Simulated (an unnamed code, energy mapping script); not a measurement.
# NaCoF3 in a distorted perovskite structure: energy mapping under PBEsol+U (3.32 eV) (octahedra turned by 12°)

How strongly do the moments of NaCoF3 in a distorted perovskite structure couple under PBEsol+U (3.32 eV)? The plan is to run several orders and fit a Heisenberg model.

Program: the unnamed code. Level of theory: PBEsol with U = 3.32 eV on Co d; plane waves, collinear spin, no spin–orbit coupling. Results are calculated unless marked as measured.

In doubt: warnings of the run leave room for a lower electronic state (step 2), so energies may not be the lowest and differences between runs may mislead.

## (1) Set-up

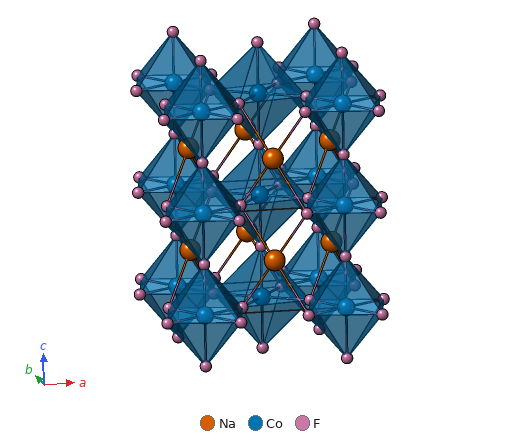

Start, viewed slightly off an axis; sodium orange, cobalt blue, fluorine pink. 1×1×2 cells are drawn. Some periodic images of atoms are drawn too.

This cell was built for the study (perovskite prototype, lattice guessed from radii), not taken from an experiment; the compound need not form in this structure.

The parent cell was relaxed beforehand in the unnamed code under PBEsol with U = 3.15 eV on Co d, from parallel moments.

This cell differs from the relaxed one by: octahedra turned by 12°. The bonds from the magnetic cation to the anions keep their length, so the cell shrinks in the plane.

The U corrects the self-interaction that lets semilocal functionals spread d and f electrons too far. Its value here is typed, not computed.

## (2) Run 1 (parallel; cell A, 10 atoms)

Each cell gets its own parallel run on the same mesh, so that most of the mesh error cancels in the differences.

input.yaml

```yaml
crystal:
  lattice:
    - [0.0, 0.0, 4.0090806489]
    - [3.9214726179, 3.9214726179, 0.0]
    - [-3.9214726179, 3.9214726179, 0.0]
  atoms:
    - { symbol: Na, position: [0.5, 0.0, 0.5] }
    - { symbol: Na, position: [0.5, 0.5, 0.0] }
    - { symbol: Co, position: [0.0, 0.0, 0.0], spin: 3.0 }
    - { symbol: Co, position: [0.0, 0.5, 0.5], spin: 3.0 }
    - { symbol: F, position: [0.5, 0.0, 0.0] }
    - { symbol: F, position: [0.5, 0.5, 0.5] }
    - { symbol: F, position: [0.0, 0.30313914, 0.19686086] }
    - { symbol: F, position: [0.0, 0.69686086, 0.80313914] }
    - { symbol: F, position: [0.0, 0.19686086, 0.69686086] }
    - { symbol: F, position: [0.0, 0.80313914, 0.30313914] }
magnetization:
  spin_polarized: true
kpoints:
  mp_grid: { grid: [7, 5, 5] }
hamiltonian:
  xc: pbesol
  hubbard: { sites: [{ species: Co, l: d, u_eff: 3.32 }] }
scf:
  occupations: { method: fermi_dirac, width: 0.05 }
output:
  eigenvalues: true
```

On the command line:

```bash
> dft run input.yaml --threads 2 --pin off --max-ram 5120MiB --backend cpu --events-out ev --progress --plain --runs-dir out
```

Numbers of over 12 decimals in the logs are rounded to 6 here.

Output:

```text
Na: projections on atomic orbitals take those of the free atom [He] 2s2 2p6 3s1, of charge +0.00 (hamiltonian.pseudopotentials.projection_atoms); the dataset's partial waves leave at most 1.8e-8 of an orbital's norm unspanned inside its sphere
Co: projections on atomic orbitals take those of the free atom [Ne] 3s2 3p6 3d7 4s2, of charge +0.00 (hamiltonian.pseudopotentials.projection_atoms); the dataset's partial waves leave at most 1.4e-6 of an orbital's norm unspanned inside its sphere
F: projections on atomic orbitals take those of the free atom [He] 2s2 2p5, of charge +0.00 (hamiltonian.pseudopotentials.projection_atoms); the dataset's partial waves leave at most 1.6e-8 of an orbital's norm unspanned inside its sphere
Engine: dft, aarch64-unknown-linux-gnu
Pseudopotentials: kind: paw
Pseudopotential: Na, paw, valence charge 9, recommended cutoff 420 eV (normal), Na.paw
Pseudopotential: Co, paw, valence charge 17, recommended cutoff 420 eV (normal), Co.paw
Pseudopotential: F, paw, valence charge 7, recommended cutoff 420 eV (normal), F.paw
Functional definition: PBEsol
  exchange = pbesol_x
  correlation = pbesol_c
Crystal: 10 atoms, lattice volume = 123.303 Å³
Basis set: ecut = 420 eV, 2417 PW (Γ)
Bands: 60, of which v1, the nominal top of the filled ones, is band 47 counted from 1 (46 counted from 0)
Symmetry: 16 space group operations
Space group: P4/mbm (ITA 127), of the structure as read, at distance tolerance 5.0e-5 Å
Magnetic group: BNS 127.387 (UNI 1047), of the structure as read, at distance tolerance 5.0e-5 Å
k-points: 24 of 175
Non-local potential: Na, projectors of the file, l = 0: 3, l = 1: 2, l = 2: 1
Non-local potential: Co, projectors of the file, l = 0: 3, l = 1: 2, l = 2: 3, l = 3: 1
Non-local potential: F, projectors of the file, l = 0: 2, l = 1: 2, l = 2: 1
PAW form: soft (Blöchl's): semilocal exchange-correlation on the pseudo side does not see the compensation charge
PAW frozen core: Na, regenerated for the run's functional, and the local potential with it (the file was generated under x = pbe(κ = 0.804, μ = 0.219515), c = pbe(β = 0.066725))
PAW frozen core: Co, regenerated for the run's functional, and the local potential with it (the file was generated under x = pbe(κ = 0.804, μ = 0.219515), c = pbe(β = 0.066725))
PAW frozen core: F, regenerated for the run's functional, and the local potential with it (the file was generated under x = pbe(κ = 0.804, μ = 0.219515), c = pbe(β = 0.066725))
PAW one-centre angular grid: Na, 110 points (default); XC on 64 Gauss nodes
PAW one-centre angular grid: Co, 590 points (default); XC on 64 Gauss nodes
PAW one-centre angular grid: F, 110 points (default); XC on 64 Gauss nodes
Initial density: superposition of atomic densities (chi_scale 0.1, normalization cell, long waves kept (reshape's long-wave potential 0.01 eV rms))
Starting moments: Σ|m| = 6 μB on 2 of 10 sites
Initial wavefunctions: pseudopotential atomic-orbital guess
Functional: x = pbesol(κ = 0.804, μ = 0.123457), c = pbesol(β = 0.046)
SCF iter   1: F=—  HF=-17985.011244 eV  |F-HF|=—  |Δ(HF+E_count)|=         —  Δρ=4.47e-1 (↑1.64e-1 ↓4.47e-1)  dr2=3.40e2  dr2_m=2.94e1  M=1.390 μB ∫|m|=1.421 μB  β_m=0.30  ethr=3.10e-3  ⟨swp⟩=6.2  Hψ=10805  notcnv=0  defer=6
preconditioner: auto → Kerker (q_TF=auto, 2.608 Å⁻¹)  [metal: Δε(μ)=0.004 eV  Ē_g=18.283 eV  σ=0.050 eV  W_gap=0.02  n_scr=38 (ndim 8)  ℏωp=28.8 eV  f_vac=0.032  D(μ)=20.43/eV (n_scr^D=338)]
spin=Collinear: Kerker preconditioning applied to the charge; magnetization (m = ρ↑ − ρ↓) channel mixes plain (no charge-response kernel on spin).
SCF iter   2: F=—  HF=-17941.661852 eV  |F-HF|=—  |Δ(HF+E_count)|=    4.33e1  Δρ=1.03e-1 (↑4.92e-2 ↓1.03e-1)  dr2=6.62e0  dr2_m=2.90e0  M=6.000 μB ∫|m|=6.001 μB  β_m=1.00  ethr=3.10e-3  ⟨swp⟩=4.0  Hψ=7664  notcnv=0  defer=192
SCF iter   3: F=—  HF=-17939.592755 eV  |F-HF|=—  |Δ(HF+E_count)|=    2.07e0  Δρ=3.80e-2 (↑3.38e-2 ↓3.80e-2)  dr2=2.71e0  dr2_m=4.64e-2  M=6.000 μB ∫|m|=6.014 μB  β_m=1.00  ethr=3.10e-3  ⟨swp⟩=2.7  Hψ=6014  notcnv=0  defer=228
SCF iter   4: F=—  HF=-17940.590845 eV  |F-HF|=—  |Δ(HF+E_count)|=   9.98e-1  Δρ=1.73e-2 (↑1.73e-2 ↓1.30e-2)  dr2=8.34e-1  dr2_m=1.89e-2  M=6.000 μB ∫|m|=6.022 μB  β_m=0.30  ethr=2.89e-3  ⟨swp⟩=2.5  Hψ=5990  notcnv=0  defer=276
Mixer restart at iter 4: flushing history
spin-set hold released at iteration 4 (site moments contracting): the magnetisation degrees of freedom join the quasi-Newton model from the next iteration; the mixer history was flushed
SCF iter   5: F=—  HF=-17940.819090 eV  |F-HF|=—  |Δ(HF+E_count)|=   2.28e-1  Δρ=1.22e-2 (↑6.52e-3 ↓1.22e-2)  dr2=2.60e-1  dr2_m=3.80e-2  M=6.000 μB ∫|m|=6.034 μB  β_m=0.50  ethr=8.87e-4  ⟨swp⟩=2.5  Hψ=5267  notcnv=0  defer=276
SCF iter   6: F=—  HF=-17941.438491 eV  |F-HF|=—  |Δ(HF+E_count)|=   6.19e-1  Δρ=7.90e-3 (↑4.20e-3 ↓7.90e-3)  dr2=1.48e-1  dr2_m=1.33e-2  M=6.000 μB ∫|m|=6.039 μB  β_m=0.73  ethr=2.76e-4  ⟨swp⟩=2.1  Hψ=5874  notcnv=0  defer=303
SCF iter   7: F=—  HF=-17941.544552 eV  |F-HF|=—  |Δ(HF+E_count)|=   1.06e-1  Δρ=1.98e-3 (↑1.76e-3 ↓1.98e-3)  dr2=2.94e-2  dr2_m=2.25e-4  M=6.000 μB ∫|m|=6.038 μB  β_m=0.86  ethr=1.57e-4  ⟨swp⟩=3.0  Hψ=5228  notcnv=0  defer=303
[...]
SCF 2 converged in 8 iterations: F = -17942.954243 eV  dr2 = 5.07e-9
  greatest PAW one-centre occupation: 1.004 electrons in one spin orbital (limit 2), on the Co atom at site 2 (counted from 0), in its partial waves of l = 1
iter 1 solved again at ethr=1.16e-7 eV; its pass at ethr=3.10e-3 eV (dr2=1.09e-4 eV) is discarded
SCF iter   1: F=—  HF=-17942.954244 eV  |F-HF|=—  |Δ(HF+E_count)|=         —  Δρ=1.89e-6 (↑1.38e-6 ↓1.89e-6)  dr2=6.06e-9  dr2_m=4.09e-10  M=6.000 μB ∫|m|=6.041 μB  β_m=0.30  ethr=1.16e-7  ⟨swp⟩=3.0  Hψ=40548  notcnv=0
eigensolver tolerance schedule: the retry pair's looser diagonalisation over-reported the residual by 17952.00 of it (diagonalisation noise at 2.03 of the residual, at the tolerance the schedule requests for it); recorded, not acted on — ethr = c·dr2/N_el stays at c = 1.0e-1
preconditioner: auto → Resta (q_TF=auto, 2.608 Å⁻¹)  ε∞=3.6  [insulator: Δε(μ)=2.591 eV  Ē_g=17.865 eV  σ=0.050 eV  W_gap=1.00  n_scr=38 (ndim 8)  ℏωp=28.8 eV  f_vac=0.168  D(μ)=0.00/eV (n_scr^D=0)  ε∞_Penn≈3.6]
spin=Collinear: Resta preconditioning applied to the charge; magnetization (m = ρ↑ − ρ↓) channel mixes plain (no charge-response kernel on spin).
SCF iter   2: F=—  HF=-17942.954243 eV  |F-HF|=—  |Δ(HF+E_count)|=   4.45e-7  Δρ=9.71e-7 (↑5.39e-7 ↓9.71e-7)  dr2=6.69e-10  dr2_m=2.23e-10  M=6.000 μB ∫|m|=6.041 μB  β_m=0.43  ethr=6.45e-12  ⟨swp⟩=6.7  Hψ=22670  notcnv=0
SCF iter   3: F=-17942.954243 eV  HF=-17942.954243 eV  |F-HF|=9.60e-10  |Δ(HF+E_count)|=   1.10e-9  Δρ=8.06e-7 (↑1.44e-7 ↓8.06e-7)  dr2=1.66e-10  dr2_m=1.90e-10  M=6.000 μB ∫|m|=6.041 μB  ethr=1.00e-12  ⟨swp⟩=1.0  Hψ=16022  notcnv=0
SCF 3 converged in 3 iterations: F = -17942.954243 eV  dr2 = 1.66e-10
Symmetry: 2 space group operations
k-points: 88 of 175
Initial wavefunctions: those read from a saved state, or passed on in memory by an earlier step or the calling program
iter 1 solved again at ethr=1.00e-12 eV; its pass at ethr=1.06e-6 eV (dr2=1.66e-10 eV) is discarded
SCF iter   1: F=—  HF=-17942.954243 eV  |F-HF|=—  |Δ(HF+E_count)|=         —  Δρ=8.06e-7 (↑1.45e-7 ↓8.06e-7)  dr2=1.66e-10  dr2_m=1.90e-10  M=6.000 μB ∫|m|=6.041 μB  ethr=1.00e-12  ⟨swp⟩=1.0  Hψ=41619  notcnv=0
spin=Collinear: Resta preconditioning applied to the charge; magnetization (m = ρ↑ − ρ↓) channel mixes plain (no charge-response kernel on spin).
SCF iter   2: F=—  HF=-17942.954243 eV  |F-HF|=—  |Δ(HF+E_count)|=   7.45e-8  Δρ=5.20e-5 (↑3.20e-5 ↓5.20e-5)  dr2=5.00e-6  dr2_m=2.15e-7  M=6.000 μB ∫|m|=6.041 μB  ethr=1.06e-6  ⟨swp⟩=1.0  Hψ=28420  notcnv=0
SCF iter   3: F=—  HF=-17942.954243 eV  |F-HF|=—  |Δ(HF+E_count)|=   9.96e-8  Δρ=5.09e-6 (↑3.56e-6 ↓5.09e-6)  dr2=5.80e-8  dr2_m=1.43e-9  M=6.000 μB ∫|m|=6.041 μB  ethr=1.06e-10  ⟨swp⟩=2.0  Hψ=28527  notcnv=0
SCF iter   4: F=-17942.954243 eV  HF=-17942.954243 eV  |F-HF|=3.17e-10  |Δ(HF+E_count)|=   2.36e-9  Δρ=4.16e-7 (↑3.45e-7 ↓4.16e-7)  dr2=2.80e-10  dr2_m=2.39e-11  M=6.000 μB ∫|m|=6.041 μB  ethr=7.73e-11  ⟨swp⟩=1.0  Hψ=21824  notcnv=0
an SCF along what the orbitals of the run's state read of its open shells (or to have them read: on a GPU, or by another smearing), with 14 of the crystal's symmetry operations given up (88 k-points in place of 24), reached no lower state that the run goes on to. This is no proof of a minimum
WARN: an SCF from antiferromagnetic starting moments (0.00, 0.00, -3.00, 3.00, 0.00, 0.00, 0.00, 0.00, 0.00, 0.00 Bohr magnetons, atom by atom) was not made, by what the run has read of turns of its moments that order reads lower: the deck asks for what bars it, or types moments that do (magnetization.spin_polarized, in the input reference, names some of the keys), or the run goes by scf.lower_state_search: light, the default, which as a rule tries one only behind a close that has lost an order of both signs, or on which an open d or half-filled 4f shell of a PAW file has lost a moment that was set nearer to Hund's than to what is left; [rest of the remark cut]
SCF converged after 3 iterations
Stability not told: the SCF's own minimisation came to no verdict on its close; the lowest value that the minimisation read is 4.3e-2 (residual 1.0e-3): no lower mode is shown, and none is ruled out
Magnetization: 6.0000 μB (50.0000 up, 44.0000 down)
Absolute magnetization: 6.0367 μB (∫|ρ↑−ρ↓|, with the PAW one-centre terms)
Spin contamination: 0.0056 ħ² per cell (⟨S²⟩ above its minimum at these occupations)
Per-site moments (μB) at R_I (Å): [(-0.000147186, 1.043716), (-0.000147186, 1.043716), (2.593575, 0.826873), (2.593575, 0.826873), (0.063304, 0.826873), (0.063304, 0.826873), (0.065112, 0.826873), (0.065112, 0.826873), (0.065112, 0.826873), (0.065112, 0.826873)]
Free energy (F): -17942.954243 eV
Harris-Foulkes:  -17942.954243 eV  (|F-HF|=9.60e-10)
Internal energy: -17942.954243 eV  (E = F + TS)
E sigma→0 (E₀):  -17942.954243 eV
Fermi energy:    6.447588 eV
--- Per-component energies (eV) ---
  E_band       = -1497.098828
  E_kinetic    = 2359.857758
  E_local      = -13961.390022  (includes V_loc(G=0)·N_el)
  E_nonlocal   = 1615.699829
  E_hartree    = 5535.820362
  E_xc         = -854.162760
  E_vxc        = -1103.556434  (∫ρ·V_xc dr)
  E_hubbard    = 0.795820  (on-site DFT+U / exact-exchange correction)
  E_vhub       = -22.399587  (the Hubbard potential's part of the band-sum identity)
  E_paw        = -4643.052686  (= ΣΔE_a)
  E_vpaw       = -1456.963009  (= ΣTr[D̂ρ^β])
  E_aug_tail   = 0.012196  (compensation charges beyond the density's cutoff)
  E_ewald      = -7997.275622
  E_core_change = 0.740882  (= ΣΔE_core)
  E_smearing   = -0.000000  (= −TS)
  E_closure    = 0.000000  (closes the sum)
  Σ components = -17942.954243   (vs F -17942.954243, Δ=0.00e0)
--- Band table (eV; the first three rows and the last of 108) ---
  k-point 0 ↑: bands = [... 43 lower, 2.2825, 2.3781, 2.6357, 2.6624, 3.3732, 3.5320, 5.1119, 8.1778, ... 9 higher]
  k-point 1 ↑: bands = [... 43 lower, 2.5134, 2.6079, 2.6445, 2.7503, 3.3115, 3.4736, 4.8852, 8.5421, ... 9 higher]
  k-point 2 ↑: bands = [... 43 lower, 2.5335, 2.8531, 2.9869, 3.1319, 3.2198, 3.5385, 4.2878, 9.4857, ... 9 higher]
  k-point 53 ↓: bands = [... 43 lower, 4.9387, 8.1644, 8.2570, 8.8674, 9.1994, 9.6633, 9.9046, 11.8967, ... 9 higher]
Occupation matrices written to <dir>
```

Elapsed: 6.5 min, on 2 threads of Arm Neoverse V2, shared host; peak memory 3.4 GiB; 13 min of CPU time.

Spin moment in the sphere by atom:

```csv
atom,spin moment in the sphere (μB)
Na1,0.00
Na2,0.00
Co3,2.59
Co4,2.59
F5,0.06
F6,0.06
F7,0.07
F8,0.07
F9,0.07
F10,0.07
```

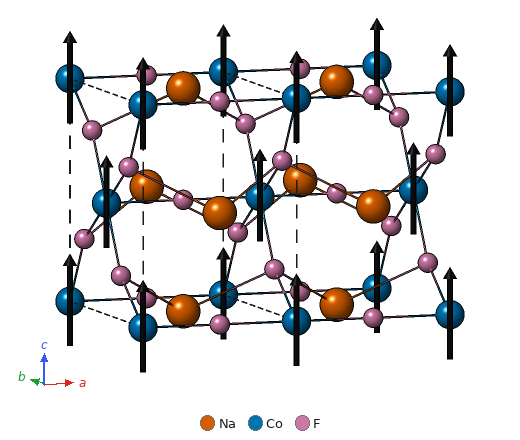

Spin moment in the sphere as arrows, the longest 2.59 μB. Up and down stand for the sign. Arrows give size and sign along the axis of quantisation, drawn up and down the page. 2×1×1 cells are drawn. Some periodic images of atoms are drawn too.

The run ends ferromagnetic.

## (3) Run 2 (compensated +−; cell A, 10 atoms)

Reversing part of the moments probes the couplings between the two sets.

input.yaml: that of step 2 with these lines changed.

```diff
@@ -9,3 +9,3 @@
     - { symbol: Co, position: [0.0, 0.0, 0.0], spin: 3.0 }
-    - { symbol: Co, position: [0.0, 0.5, 0.5], spin: 3.0 }
+    - { symbol: Co, position: [0.0, 0.5, 0.5], spin: -3.0 }
     - { symbol: F, position: [0.5, 0.0, 0.0] }
```

Output:

```text
Na: projections on atomic orbitals take those of the free atom [He] 2s2 2p6 3s1, of charge +0.00 (hamiltonian.pseudopotentials.projection_atoms); the dataset's partial waves leave at most 1.8e-8 of an orbital's norm unspanned inside its sphere
Co: projections on atomic orbitals take those of the free atom [Ne] 3s2 3p6 3d7 4s2, of charge +0.00 (hamiltonian.pseudopotentials.projection_atoms); the dataset's partial waves leave at most 1.4e-6 of an orbital's norm unspanned inside its sphere
F: projections on atomic orbitals take those of the free atom [He] 2s2 2p5, of charge +0.00 (hamiltonian.pseudopotentials.projection_atoms); the dataset's partial waves leave at most 1.6e-8 of an orbital's norm unspanned inside its sphere
Engine: dft, aarch64-unknown-linux-gnu
Pseudopotentials: kind: paw
Pseudopotential: Na, paw, valence charge 9, recommended cutoff 420 eV (normal), Na.paw
Pseudopotential: Co, paw, valence charge 17, recommended cutoff 420 eV (normal), Co.paw
Pseudopotential: F, paw, valence charge 7, recommended cutoff 420 eV (normal), F.paw
Functional definition: PBEsol
  exchange = pbesol_x
  correlation = pbesol_c
Crystal: 10 atoms, lattice volume = 123.303 Å³
Basis set: ecut = 420 eV, 2417 PW (Γ)
Bands: 60, of which v1, the nominal top of the filled ones, is band 47 counted from 1 (46 counted from 0)
Symmetry: 8 space group operations
Space group: P4/m (ITA 83), of the structure as read, at distance tolerance 5.0e-5 Å
Magnetic group: BNS 127.393 (UNI 1053), of the structure as read, at distance tolerance 5.0e-5 Å
k-points: 28 of 175
Non-local potential: Na, projectors of the file, l = 0: 3, l = 1: 2, l = 2: 1
Non-local potential: Co, projectors of the file, l = 0: 3, l = 1: 2, l = 2: 3, l = 3: 1
Non-local potential: F, projectors of the file, l = 0: 2, l = 1: 2, l = 2: 1
PAW form: soft (Blöchl's): semilocal exchange-correlation on the pseudo side does not see the compensation charge
PAW frozen core: Na, regenerated for the run's functional, and the local potential with it (the file was generated under x = pbe(κ = 0.804, μ = 0.219515), c = pbe(β = 0.066725))
PAW frozen core: Co, regenerated for the run's functional, and the local potential with it (the file was generated under x = pbe(κ = 0.804, μ = 0.219515), c = pbe(β = 0.066725))
PAW frozen core: F, regenerated for the run's functional, and the local potential with it (the file was generated under x = pbe(κ = 0.804, μ = 0.219515), c = pbe(β = 0.066725))
PAW one-centre angular grid: Na, 110 points (default); XC on 64 Gauss nodes
PAW one-centre angular grid: Co, 590 points (default); XC on 64 Gauss nodes
PAW one-centre angular grid: F, 110 points (default); XC on 64 Gauss nodes
[...]
SCF 1 converged in 21 iterations: F = -17941.553619 eV  dr2 = 7.91e-9
[...]
Symmetry: 4 space group operations
k-points: 52 of 175
[...]
Starting moments: Σ|m| = 6 μB on 2 of 10 sites; this step starts from the density that it was given
[...]
spin=Collinear: Resta preconditioning applied to the charge; magnetization (m = ρ↑ − ρ↓) channel mixes plain (no charge-response kernel on spin).
SCF converged after 21 iterations
Magnetization: 0.0000 μB (47.0000 up, 47.0000 down)
Absolute magnetization: 5.7953 μB (∫|ρ↑−ρ↓|, with the PAW one-centre terms)
Spin contamination: 2.7878 ħ² per cell (⟨S²⟩ above its minimum at these occupations)
Per-site moments (μB) at R_I (Å): [(6.795521233613473e-9, 1.043716), (6.795521491094919e-9, 1.043716), (2.552400, 0.826873), (-2.552372, 0.826873), (0.098520, 0.826873), (-0.098519, 0.826873), (1.77108208691899e-7, 0.826873), (1.771082087049204e-7, 0.826873), (1.771082087769998e-7, 0.826873), (1.7710820871036573e-7, 0.826873)]
Free energy (F): -17941.553619 eV
Harris-Foulkes:  -17941.553619 eV  (|F-HF|=2.36e-9)
Internal energy: -17941.495252 eV  (E = F + TS)
E sigma→0 (E₀):  -17941.524435 eV
Entropy (-TS):   -0.058368 eV (-5.837 meV/atom)
Fermi energy:    6.225625 eV
--- Per-component energies (eV) ---
  E_band       = -1492.408428
  E_kinetic    = 2359.968817
  E_local      = -13963.681135  (includes V_loc(G=0)·N_el)
  E_nonlocal   = 1614.836002
  E_hartree    = 5538.080034
  E_xc         = -853.987316
  E_vxc        = -1103.364476  (∫ρ·V_xc dr)
  E_hubbard    = 2.361153  (on-site DFT+U / exact-exchange correction)
  E_vhub       = -19.445246  (the Hubbard potential's part of the band-sum identity)
  E_paw        = -4642.550212  (= ΣΔE_a)
  E_vpaw       = -1456.893987  (= ΣTr[D̂ρ^β])
  E_aug_tail   = 0.012148  (compensation charges beyond the density's cutoff)
  E_ewald      = -7997.275622
  E_core_change = 0.740882  (= ΣΔE_core)
  E_smearing   = -0.058368  (= −TS)
  E_closure    = -0.000000  (closes the sum)
  Σ components = -17941.553619   (vs F -17941.553619, Δ=0.00e0)
--- Band table (eV; the first three rows and the last of 56) ---
  k-point 0 ↑: bands = [... 43 lower, 3.0910, 3.8614, 5.0410, 6.0289, 6.0289, 8.2694, 8.3306, 9.6867, ... 9 higher]
  k-point 1 ↑: bands = [... 43 lower, 3.2654, 3.9756, 4.9929, 6.0215, 6.0260, 8.3343, 8.6340, 9.6199, ... 9 higher]
  k-point 2 ↑: bands = [... 43 lower, 3.4392, 4.1676, 4.8955, 6.0093, 6.0213, 8.3405, 9.4442, 9.6381, ... 9 higher]
  k-point 27 ↓: bands = [... 43 lower, 4.0239, 4.2849, 5.0367, 6.4135, 6.4198, 9.4303, 9.5199, 12.3089, ... 9 higher]
Occupation matrices written to <dir>
Error: SIGTERM received: cancelled ahead of the end of the searches for a lower state and the checks behind the self-consistent cycle: the result that stood is reported, with what was made of it, and may lie above the state on which the run would have ended. A resume of <dir> goes on from the state saved last, or from a result that was left at `state.next`, and makes the searches and checks that nothing else bars: give the resume the same folder of runs
Name the folder of runs with --runs-dir
```

Elapsed: 35 s, on 2 threads; peak memory 1.1 GiB.

The run was stopped unfinished when the time set aside for it ran out, so what it printed is not taken as a result.

## (4) From energies to couplings

Each energy difference is a sum of couplings weighted by the pairs that the order reverses. A few near shells are fitted to the differences by least squares. Energies are those extrapolated to zero occupation width, not the free energies F.

The orders that converged (zero: parallel moments in the same cell):

```csv
order,atoms,energy (meV a magnetic atom),moments (μB),moments kept as typed
parallel,10,0.00,2.59,yes
```

No pair of orders in one cell converged with its signs kept, so no coupling can be fitted.

## (5) Results

| Property | Result |
| --- | --- |
| couplings | not obtained |

In words: Too few runs finished in the time allowed to form a difference.

[Logs and program files are shortened in this print: banners, set-up blocks, solver, clock and traceback lines can be left out without a mark of their own.]

[Logs are printed without paths, hosts, clocks, repeated set-up lines and the standing remarks that a program may print on its own settings, such as how far it seeks lower states.]

[Hosts, paths, dates, database ids (printed as entryN), source tags and the programs' standing remarks are cut or masked in the printed files.]

[Where a cell is said to come from a database of computed structures, the database is the Materials Project.]
